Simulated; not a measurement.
# Single-point calculation, with input and output: CF2NSi (charge −1)

System: CF2NSi, charge −1.
Method: MP2/def2-SVP, RHF.

The geometry was optimised with B3LYP/def2-SVP.

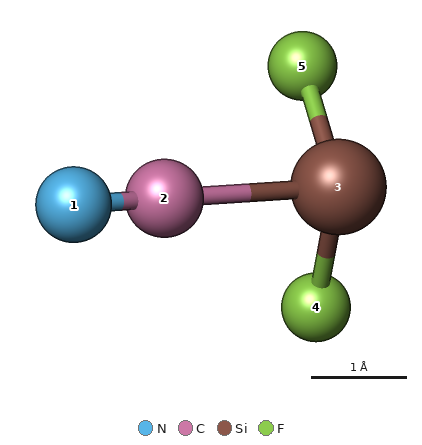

**Figure 1.** The input geometry (ball-and-stick view, seen at a tilt; atoms are numbered from 1 in the order of the input).

The input
```yaml
basis:
  gaussian: {orbitals: def2-SVP}
crystal:
  periodic: [false, false, false]
  atoms:
    - {symbol: "N", position_ang: [1.402719, -1.095439, 1.416419]}
    - {symbol: C, position_ang: [0.743029, -0.566832, 0.611148]}
    - {symbol: Si, position_ang: [-0.127827, 0.204470, -1.025307]}
    - {symbol: F, position_ang: [-1.669954, -0.371535, -0.658194]}
    - {symbol: F, position_ang: [-0.298168, 1.755736, -0.385567]}
total_charge: -1
correlation: {method: mp2, frozen_orbitals: {C: 1, F: 1, "N": 1, Si: 5}}
```

Launched with:
```bash
dft run in.yaml --threads 1 --pin off --max-ram 3480MiB --events-out events.jsonl --progress --plain --runs-dir runs
```

What the program printed
```
Functional definition: HF
  name "HF"
  exchange = exact_x
  correlation = 0
711 factors; integrals over basis functions are off by at most 8.7e-4 eV
mean field evaluation 1: about -15778.2626 eV, gradient 2.9e1 eV
mean field evaluation 2: about -15778.5910 eV, gradient 2.9e1 eV
mean field evaluation 4: about -15780.8140 eV, gradient 3.3e0 eV
mean field evaluation 8: about -15780.8620 eV, gradient 3.0e-1 eV
mean field evaluation 16: about -15780.8624 eV, gradient 1.6e-6 eV
mean field -15780.86236340 eV, -579.9359952021 hartree, gradient 1.6e-6 eV, S^2 0.000000; 0 other end points of the search recorded, 0 dependent functions left out
9 core orbitals not correlated: weight in the atoms' cores, before any rotation towards them, 1.000 or more for the frozen orbitals, at most 0.000 for the correlated occupied ones
reference -15780.86236340 eV, -579.9359952021 hartree; 14, 14 occupied and 51, 51 virtual orbitals, 711 factors
second order -19.91876405 eV of doubles, -0.00000000 eV of singles
Total energy: -15800.78112745 eV, -580.6679962796 hartree
```

Results in brief

- outcome: converged
- total energy: −580.667996 hartree
- SCF energy: −579.935995 hartree
- MP2 energy: −580.667996 hartree
- correlation energy: −0.732001 hartree
- basis functions: 74
- SCF solution under orbital rotations: stable
- hardware: 1 thread of Arm Neoverse V2, 24 GiB of memory available, shared host
- wall time: 0.64 s
- peak memory: 0.11 GiB
